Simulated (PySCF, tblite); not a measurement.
# AlF₃: metal-cation adducts, part 2 of 3

tblite 0.8.0 and PySCF 2.14.0. Atoms count from 0. The steps go on from the part before.

## 11. Single point (AlAgF₃+): PBE0-D3(BJ)/def2-TZVP

Geometry: B3LYP-D3(BJ)/def2-SVP.

The job: settings as JSON, then the geometry in Å.

```
{"job": {"kind": "sp", "xc": "PBE0", "basis": "def2-TZVP", "d3": "d3bj", "grid": 2}, "charge": 1, "multiplicity": 1}
F     -0.833265    -1.343958    -0.058757
Al     0.153148     0.047505    -0.070289
F      1.754020    -0.266161    -0.082615
F     -0.693472     1.441773    -0.072717
Ag    -2.190346    -3.109470    -0.138469
```

The program printed:

```text
coarse grid: 30464 points
cycle   1  E = -685.6313997922  dE = -7.519e+00  |g| = 3.435e+00  |ddm| = 6.578e+00
cycle   2  E = -645.6016632630  dE =  4.003e+01  |g| = 7.886e+00  |ddm| = 1.485e+01
cycle   3  E = -686.4379418936  dE = -4.084e+01  |g| = 2.053e+00  |ddm| = 1.438e+01
cycle   4  E = -687.9126811194  dE = -1.475e+00  |g| = 2.204e+00  |ddm| = 4.633e+00
cycle   5  E = -688.5517187257  dE = -6.390e-01  |g| = 6.547e-01  |ddm| = 6.947e-01
cycle   6  E = -688.6355210068  dE = -8.380e-02  |g| = 2.163e-01  |ddm| = 3.812e-01
cycle   7  E = -688.6415564148  dE = -6.035e-03  |g| = 1.623e-01  |ddm| = 1.620e-01
cycle   8  E = -688.6457722075  dE = -4.216e-03  |g| = 3.242e-02  |ddm| = 7.413e-02
cycle   9  E = -688.6459770552  dE = -2.048e-04  |g| = 1.616e-02  |ddm| = 2.774e-02
cycle  10  E = -688.6460186885  dE = -4.163e-05  |g| = 5.136e-03  |ddm| = 8.900e-03
cycle  11  E = -688.6460224236  dE = -3.735e-06  |g| = 9.000e-04  |ddm| = 2.494e-03
final grid: 61144 points
cycle  12  E = -688.6461248003  dE = -1.301e-06  |g| = 1.212e-03  |ddm| = 1.499e-03
cycle  13  E = -688.6461245171  dE =  2.832e-07  |g| = 1.866e-03  |ddm| = 1.196e-03
cycle  14  E = -688.6461250028  dE = -4.857e-07  |g| = 6.418e-05  |ddm| = 7.229e-04
cycle  15  E = -688.6461250032  dE = -3.605e-10  |g| = 2.972e-05  |ddm| = 4.919e-05
converged SCF energy = -688.6461250032
```

Run time: 6.3 s. Hardware: 1 thread of Arm Neoverse V2, shared host; peak memory 0.59 GiB.

## 12. Geometry optimisation with GFN2-xTB

This step treats AlAuF3+, `[F][Al]([F])[F].[Au+]`.

The job: settings as JSON, then the geometry in Å.

```
{"job": {"kind": "relax", "xc": "GFN2-xTB", "basis": "xTB"}, "charge": 1, "multiplicity": 1}
F     -0.800700    -1.427800    -0.016600
Al    -0.004700     0.011300    -0.034400
F      1.668700    -0.004100    -0.008000
F     -0.822700     1.439800    -0.032100
Au    -1.804800    -3.168200    -0.316700
```

The program printed:

```text
step      E/eV     max force
  0    -512.58740    3.243
  1    -512.72350    1.091
  2    -512.75348    0.521
  3    -512.77235    0.610
  4    -512.80120    0.459
  5    -512.80962    0.235
  6    -512.81215    0.249
  7    -512.81537    0.223
  8    -512.81972    0.288
  9    -512.82480    0.319
 10    -512.82872    0.223
 11    -512.83073    0.098
 12    -512.83110    0.056
 13    -512.83122    0.041
 14    -512.83132    0.033
 15    -512.83139    0.047
 16    -512.83151    0.059
 17    -512.83167    0.060
 18    -512.83184    0.057
 19    -512.83199    0.053
 20    -512.83214    0.065
 21    -512.83237    0.087
 22    -512.83269    0.098
 23    -512.83297    0.071
 24    -512.83310    0.023
 25    -512.83312    0.005
```

Along the way:

| step | energy from step 0 (eV) | largest force (eV/Å) |
| --- | --- | --- |
| 0 | 0.0000 | 3.2429 |
| 1 | -0.1361 | 1.0907 |
| 2 | -0.1661 | 0.5207 |
| 3 | -0.1849 | 0.6105 |
| 4 | -0.2138 | 0.4589 |
| 5 | -0.2222 | 0.2349 |
| 6 | -0.2247 | 0.2486 |
| 7 | -0.2280 | 0.2234 |
| 8 | -0.2323 | 0.2876 |
| 9 | -0.2374 | 0.3189 |
| 10 | -0.2413 | 0.2225 |
| 11 | -0.2433 | 0.0977 |
| 12 | -0.2437 | 0.0564 |
| 13 | -0.2438 | 0.0414 |
| 14 | -0.2439 | 0.0330 |
| 15 | -0.2440 | 0.0475 |
| 16 | -0.2441 | 0.0587 |
| 17 | -0.2443 | 0.0605 |
| 18 | -0.2444 | 0.0570 |
| 19 | -0.2446 | 0.0530 |
| 20 | -0.2447 | 0.0648 |
| 21 | -0.2450 | 0.0870 |
| 22 | -0.2453 | 0.0976 |
| 23 | -0.2456 | 0.0711 |
| 24 | -0.2457 | 0.0234 |
| 25 | -0.2457 | 0.0054 |

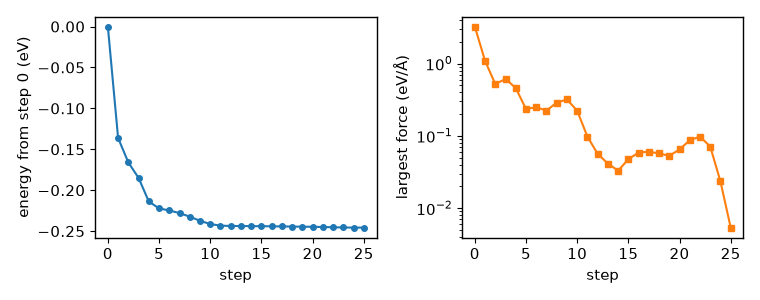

Energy and force, step by step.

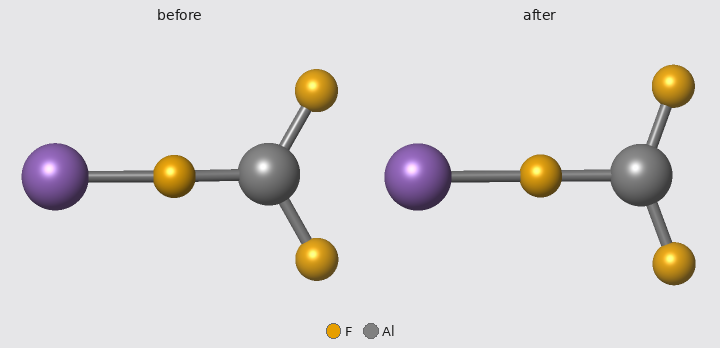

The geometry before (left) and after (right).

Close pairs (by a distance rule), those that changed most:

| bond | before (Å) | after (Å) | change (Å) |
| --- | --- | --- | --- |
| F0–Al1 | 1.645 | 1.728 | +0.083 |
| F0–Au4 | 2.032 | 2.107 | +0.076 |
| Al1–F2 | 1.674 | 1.614 | -0.059 |
| Al1–F3 | 1.646 | 1.614 | -0.032 |

The final coordinates are the input of the step that follows.

## 13. Harmonic vibrations with GFN2-xTB

The job: settings as JSON, then the geometry in Å.

```
{"job": {"kind": "ir", "xc": "GFN2-xTB", "basis": "xTB"}, "charge": 1, "multiplicity": 1}
F     -0.769446    -1.356218    -0.131714
Al     0.086984     0.140873    -0.027836
F      1.677281    -0.132330     0.017735
F     -0.946156     1.381032    -0.007242
Au    -1.812837    -3.182457    -0.258742
```

The program printed:

```text
mode    cm-1     km/mol
  1      23.6      0.00
  2      68.9      0.35
  3     121.5      8.13
  4     183.9     28.12
  5     244.3     52.24
  6     284.6     86.53
  7     576.3     72.79
  8     745.1    107.88
  9     991.7    113.54
ZPE 19.379  H(298)-E 40.347  G(298)-E -69.544 kJ/mol  S 368.58 J/(mol K)
```

Which atoms move in the most intense modes:

| cm⁻¹ | km/mol | atoms |
| --- | --- | --- |
| 69 | 0.3 | F0 82 % |
| 122 | 8.1 | F3 34 %, F2 34 %, Au4 24 % |
| 184 | 28.1 | F0 58 %, F2 16 %, F3 16 %, Al1 11 % |
| 244 | 52.2 | Al1 44 %, F0 18 %, F2 16 %, F3 16 % |
| 285 | 86.5 | Al1 66 %, F3 12 %, F2 12 % |
| 576 | 72.8 | F0 67 %, F3 11 %, F2 11 %, Al1 11 % |
| 745 | 107.9 | F2 32 %, F3 32 %, Al1 30 % |
| 992 | 113.5 | Al1 56 %, F3 22 %, F2 22 % |

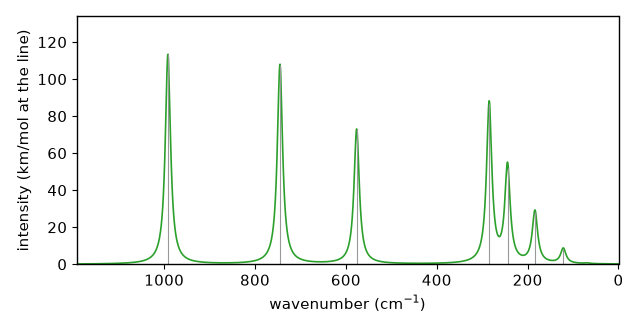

The infrared spectrum from these modes, unscaled. Lines are broadened to a width of 14 cm⁻¹ (Lorentzian).

## 14. Geometry optimisation at B3LYP-D3(BJ)/def2-SVP

This step treats AlAuF₃+, `[F][Al]([F])[F].[Au+]`.

The job: settings as JSON, then the geometry in Å.

```
{"job": {"xc": "B3LYP", "basis": "def2-SVP", "d3": "d3bj", "grid": 1, "kind": "geom"}, "charge": 1, "multiplicity": 1}
F     -0.769446    -1.356218    -0.131714
Al     0.086984     0.140873    -0.027836
F      1.677281    -0.132330     0.017735
F     -0.946156     1.381032    -0.007242
Au    -1.812837    -3.182457    -0.258742
```

The program printed:

```text
step   0  E = -677.33218356  max force = 0.011494
step   1  E = -677.33403086  max force = 0.003055
step   2  E = -677.33416536  max force = 0.001152
step   3  E = -677.33411026  max force = 0.000937
step   4  E = -677.33412521  max force = 0.000667
step   5  E = -677.33413880  max force = 0.000390
step   6  E = -677.33415272  max force = 0.000181
step   7  E = -677.33416701  max force = 0.000220
optimisation converged
```

It took 26 s on 1 thread of Arm Neoverse V2, shared host.

Relaxation path: (the energy doesn't fall at every step)

| step | energy from step 0 (eV) | largest force component (eV/Å) |
| --- | --- | --- |
| 0 | 0.0000 | 0.5910 |
| 1 | -0.0503 | 0.1571 |
| 2 | -0.0539 | 0.0592 |
| 3 | -0.0524 | 0.0482 |
| 4 | -0.0528 | 0.0343 |
| 5 | -0.0532 | 0.0201 |
| 6 | -0.0536 | 0.0093 |
| 7 | -0.0540 | 0.0113 |

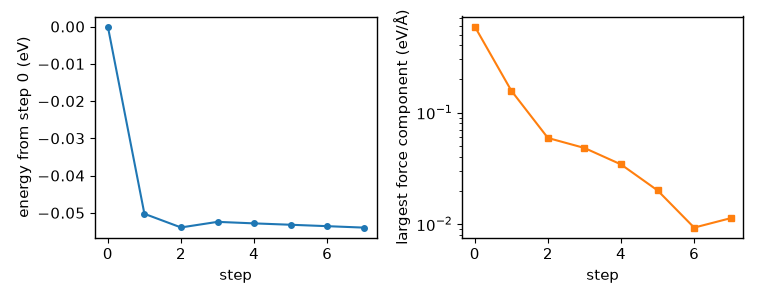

Energy and largest force along the relaxation.

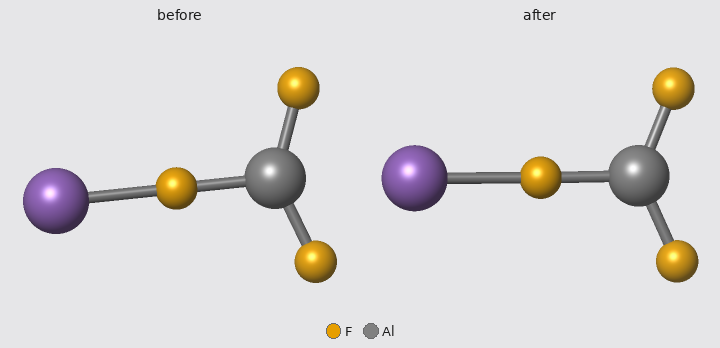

The geometry before (left) and after (right).

Close pairs (by a distance rule), those that changed most:

| bond | before (Å) | after (Å) | change (Å) |
| --- | --- | --- | --- |
| F0–Au4 | 2.107 | 2.199 | +0.092 |
| Al1–F2 | 1.614 | 1.630 | +0.016 |
| Al1–F3 | 1.614 | 1.630 | +0.016 |
| F0–Al1 | 1.728 | 1.717 | -0.011 |

The final coordinates are the input of the step that follows.

| at the end point | value |
| --- | --- |
| rotational constants (GHz, main isotopes) | 5.919, 0.544, 0.499 |

## 15. Harmonic vibrations (AlAuF3+): B3LYP-D3(BJ)/def2-SVP

The job: settings as JSON, then the geometry in Å.

```
{"job": {"xc": "B3LYP", "basis": "def2-SVP", "d3": "d3bj", "grid": 2, "kind": "hessian"}, "charge": 1, "multiplicity": 1}
F     -0.827666    -1.332609    -0.075714
Al     0.147037     0.080488    -0.061181
F      1.745772    -0.238374    -0.058257
F     -0.727503     1.455734    -0.060310
Au    -2.102245    -3.122532    -0.160028
```

The program printed:

```text
coarse grid: 31192 points
cycle   1  E = -675.1984234797  dE = -9.227e+00  |g| = 1.961e+00  |ddm| = 9.984e+00
cycle   2  E = -640.4400909116  dE =  3.476e+01  |g| = 6.454e+00  |ddm| = 1.805e+01
cycle   3  E = -677.0596680995  dE = -3.662e+01  |g| = 1.189e+00  |ddm| = 1.699e+01
cycle   4  E = -677.2130438285  dE = -1.534e-01  |g| = 8.065e-01  |ddm| = 1.495e+00
cycle   5  E = -677.3317537523  dE = -1.187e-01  |g| = 9.114e-02  |ddm| = 6.054e-01
cycle   6  E = -677.3334606181  dE = -1.707e-03  |g| = 5.301e-02  |ddm| = 1.231e-01
cycle   7  E = -677.3339930489  dE = -5.324e-04  |g| = 2.983e-02  |ddm| = 5.358e-02
cycle   8  E = -677.3341460167  dE = -1.530e-04  |g| = 1.009e-02  |ddm| = 2.387e-02
cycle   9  E = -677.3341661313  dE = -2.011e-05  |g| = 1.982e-03  |ddm| = 8.539e-03
cycle  10  E = -677.3341666929  dE = -5.616e-07  |g| = 1.350e-03  |ddm| = 2.149e-03
final grid: 62296 points
cycle  11  E = -677.3340363118  dE =  4.321e-07  |g| = 2.201e-03  |ddm| = 2.305e-03
cycle  12  E = -677.3340348962  dE =  1.416e-06  |g| = 3.678e-03  |ddm| = 3.620e-03
cycle  13  E = -677.3340371135  dE = -2.217e-06  |g| = 1.338e-04  |ddm| = 2.241e-03
cycle  14  E = -677.3340371173  dE = -3.843e-09  |g| = 1.028e-05  |ddm| = 1.258e-04
cycle  15  E = -677.3340371173  dE = -8.299e-12  |g| = 7.190e-06  |ddm| = 1.169e-05
converged SCF energy = -677.3340371173

mode    cm-1
  1      21.6
  2      54.9
  3     133.3
  4     235.3
  5     272.1
  6     273.6
  7     675.2
  8     855.6
  9    1063.0
ZPE 21.440  H(298)-E 41.928  G(298)-E -68.898 kJ/mol  S 371.71 J/(mol K)
```

It took 67 s on 1 thread of Arm Neoverse V2, shared host; peak memory 1.3 GiB.

Zero-point energy 21.44 kJ/mol (xTB gave 19.38).

## 16. Single point (AlAuF3+): PBE0-D3(BJ)/def2-TZVP

Geometry: B3LYP-D3(BJ)/def2-SVP.

The job: settings as JSON, then the geometry in Å.

```
{"job": {"kind": "sp", "xc": "PBE0", "basis": "def2-TZVP", "d3": "d3bj", "grid": 2}, "charge": 1, "multiplicity": 1}
F     -0.827666    -1.332609    -0.075714
Al     0.147037     0.080488    -0.061181
F      1.745772    -0.238374    -0.058257
F     -0.727503     1.455734    -0.060310
Au    -2.102245    -3.122532    -0.160028
```

The program printed:

```text
coarse grid: 31192 points
cycle   1  E = -675.1723165511  dE = -1.215e+01  |g| = 2.360e+00  |ddm| = 8.553e+00
cycle   2  E = -639.5409871365  dE =  3.563e+01  |g| = 6.810e+00  |ddm| = 1.483e+01
cycle   3  E = -677.1167497887  dE = -3.758e+01  |g| = 1.051e+00  |ddm| = 1.381e+01
cycle   4  E = -677.1435770914  dE = -2.683e-02  |g| = 1.128e+00  |ddm| = 1.330e+00
cycle   5  E = -677.3294326575  dE = -1.859e-01  |g| = 6.199e-02  |ddm| = 5.344e-01
cycle   6  E = -677.3299330492  dE = -5.004e-04  |g| = 3.309e-02  |ddm| = 7.197e-02
cycle   7  E = -677.3300717896  dE = -1.387e-04  |g| = 1.478e-02  |ddm| = 2.054e-02
cycle   8  E = -677.3300969362  dE = -2.515e-05  |g| = 6.863e-03  |ddm| = 7.428e-03
cycle   9  E = -677.3301049655  dE = -8.029e-06  |g| = 2.503e-03  |ddm| = 4.134e-03
final grid: 62296 points
cycle  10  E = -677.3302224303  dE = -3.326e-07  |g| = 3.538e-03  |ddm| = 4.042e-03
cycle  11  E = -677.3302206173  dE =  1.813e-06  |g| = 5.065e-03  |ddm| = 4.007e-03
cycle  12  E = -677.3302243094  dE = -3.692e-06  |g| = 4.765e-04  |ddm| = 2.278e-03
cycle  13  E = -677.3302243440  dE = -3.462e-08  |g| = 3.784e-05  |ddm| = 2.668e-04
cycle  14  E = -677.3302243443  dE = -2.368e-10  |g| = 2.147e-05  |ddm| = 4.142e-05
converged SCF energy = -677.3302243443
```

Run time: 6.3 s. Hardware: 1 thread of Arm Neoverse V2, shared host; peak memory 0.59 GiB.

## 17. Single point (Au+): PBE0-D3(BJ)/def2-TZVP

Geometry: atom.

The job: settings as JSON, then the geometry in Å.

```
{"job": {"kind": "sp", "xc": "PBE0", "basis": "def2-TZVP", "d3": "d3bj", "grid": 2}, "charge": 1, "multiplicity": 1}
Au     0.000000     0.000000     0.000000
```

The program printed:

```text
coarse grid: 8936 points
cycle   1  E = -134.9673466802  dE = -1.356e+01  |g| = 1.585e+00  |ddm| = 7.914e+00
cycle   2  E = -134.8244402884  dE =  1.429e-01  |g| = 1.848e+00  |ddm| = 1.879e+00
cycle   3  E = -135.3628814524  dE = -5.384e-01  |g| = 6.288e-02  |ddm| = 1.007e+00
cycle   4  E = -135.3636762506  dE = -7.948e-04  |g| = 6.256e-03  |ddm| = 4.230e-02
cycle   5  E = -135.3636818325  dE = -5.582e-06  |g| = 2.115e-04  |ddm| = 3.545e-03
final grid: 15592 points
cycle   6  E = -135.3636821580  dE = -4.380e-11  |g| = 2.233e-04  |ddm| = 2.436e-04
cycle   7  E = -135.3636821580  dE =  1.921e-11  |g| = 2.238e-04  |ddm| = 2.518e-04
cycle   8  E = -135.3636821658  dE = -7.763e-09  |g| = 8.309e-08  |ddm| = 1.260e-04
converged SCF energy = -135.3636821658
```

It took 0.22 s on 1 thread of Arm Neoverse V2, shared host.

## 18. Relaxing the molecule with GFN2-xTB

This step treats LiAlF3+, `[F][Al]([F])[F].[Li+]`.

The job: settings as JSON, then the geometry in Å.

```
{"job": {"kind": "relax", "xc": "GFN2-xTB", "basis": "xTB"}, "charge": 1, "multiplicity": 1}
F     -0.800700    -1.427800    -0.016600
Al    -0.004700     0.011300    -0.034400
F      1.668700    -0.004100    -0.008000
F     -0.822700     1.439800    -0.032100
Li    -1.764000    -3.096000    -0.303500
```

The program printed:

```text
step      E/eV     max force
  0    -418.37182    2.600
  1    -418.47744    0.619
  2    -418.49260    0.503
  3    -418.50308    0.485
  4    -418.53618    0.845
  5    -418.56025    0.866
  6    -418.57867    0.714
  7    -418.59479    0.335
  8    -418.59766    0.316
  9    -418.60311    0.148
 10    -418.60415    0.152
 11    -418.60668    0.069
 12    -418.60689    0.034
 13    -418.60698    0.035
 14    -418.60703    0.033
 15    -418.60714    0.031
 16    -418.60721    0.025
 17    -418.60725    0.019
 18    -418.60728    0.022
 19    -418.60733    0.025
 20    -418.60743    0.039
 21    -418.60756    0.044
 22    -418.60766    0.029
 23    -418.60769    0.011
 24    -418.60769    0.011
 25    -418.60770    0.009
```

Step by step:

| step | energy from step 0 (eV) | largest force (eV/Å) |
| --- | --- | --- |
| 0 | 0.0000 | 2.6003 |
| 1 | -0.1056 | 0.6193 |
| 2 | -0.1208 | 0.5026 |
| 3 | -0.1313 | 0.4851 |
| 4 | -0.1644 | 0.8452 |
| 5 | -0.1884 | 0.8664 |
| 6 | -0.2068 | 0.7142 |
| 7 | -0.2230 | 0.3354 |
| 8 | -0.2258 | 0.3165 |
| 9 | -0.2313 | 0.1479 |
| 10 | -0.2323 | 0.1522 |
| 11 | -0.2349 | 0.0692 |
| 12 | -0.2351 | 0.0335 |
| 13 | -0.2352 | 0.0346 |
| 14 | -0.2352 | 0.0331 |
| 15 | -0.2353 | 0.0306 |
| 16 | -0.2354 | 0.0245 |
| 17 | -0.2354 | 0.0189 |
| 18 | -0.2355 | 0.0217 |
| 19 | -0.2355 | 0.0248 |
| 20 | -0.2356 | 0.0391 |
| 21 | -0.2357 | 0.0443 |
| 22 | -0.2358 | 0.0292 |
| 23 | -0.2359 | 0.0114 |
| 24 | -0.2359 | 0.0108 |
| 25 | -0.2359 | 0.0094 |

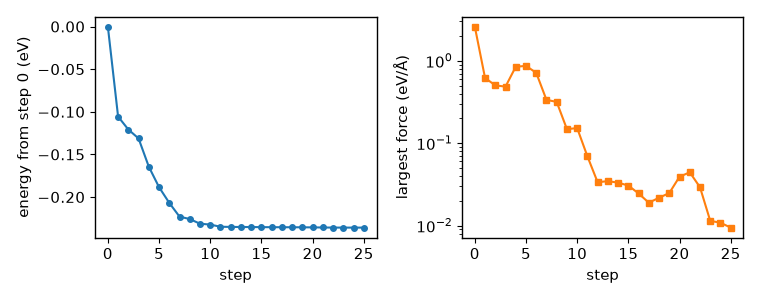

Energy and largest force along the relaxation.

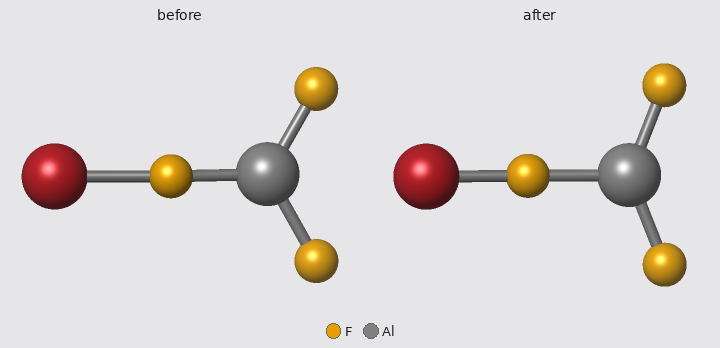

Before and after, at one scale.

Distances of close pairs at the start and the end, largest changes first:

| bond | before (Å) | after (Å) | change (Å) |
| --- | --- | --- | --- |
| F0–Li4 | 1.948 | 1.712 | -0.236 |
| F0–Al1 | 1.645 | 1.707 | +0.062 |
| Al1–F2 | 1.674 | 1.616 | -0.058 |
| Al1–F3 | 1.646 | 1.616 | -0.031 |

The end geometry stands in the next job.

## 19. Infrared spectrum with GFN2-xTB

The job: settings as JSON, then the geometry in Å.

```
{"job": {"kind": "ir", "xc": "GFN2-xTB", "basis": "xTB"}, "charge": 1, "multiplicity": 1}
F     -0.801318    -1.412426    -0.126357
Al     0.044044     0.067559    -0.035166
F      1.641565    -0.169142     0.008369
F     -0.959244     1.333707    -0.016263
Li    -1.648405    -2.896563    -0.225257
```

The program printed:

```text
mode    cm-1     km/mol
  1      35.2     49.10
  2     106.8     52.18
  3     186.1     84.28
  4     209.8     71.82
  5     291.8    126.18
  6     430.7     20.53
  7     629.5    124.29
  8     764.6    161.77
  9     982.3    135.16
ZPE 21.754  H(298)-E 41.385  G(298)-E -56.874 kJ/mol  S 329.56 J/(mol K)
```

The strongest bands and the atoms that carry them (share of the mass-weighted mode):

| cm⁻¹ | km/mol | atoms |
| --- | --- | --- |
| 35 | 49.1 | Li4 58 %, F2 17 %, F3 16 % |
| 107 | 52.2 | Li4 44 %, F0 43 % |
| 186 | 84.3 | F3 34 %, F2 33 %, Al1 14 %, F0 11 % |
| 210 | 71.8 | F0 59 %, F2 13 %, F3 13 % |
| 292 | 126.2 | Al1 65 %, F0 12 %, F3 11 %, F2 11 % |
| 630 | 124.3 | F0 54 %, Li4 15 %, F3 14 %, F2 14 % |
| 765 | 161.8 | Al1 36 %, F2 26 %, F3 26 %, F0 13 % |
| 982 | 135.2 | Al1 55 %, F3 22 %, F2 22 % |

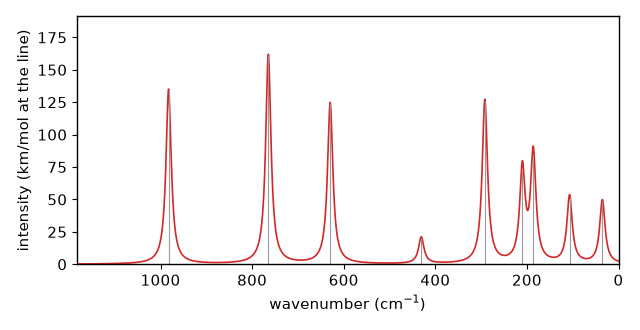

The infrared spectrum from these modes, unscaled. Lines are broadened to a width of 14 cm⁻¹ (Lorentzian).

(Part 2 of 3 ends here.)
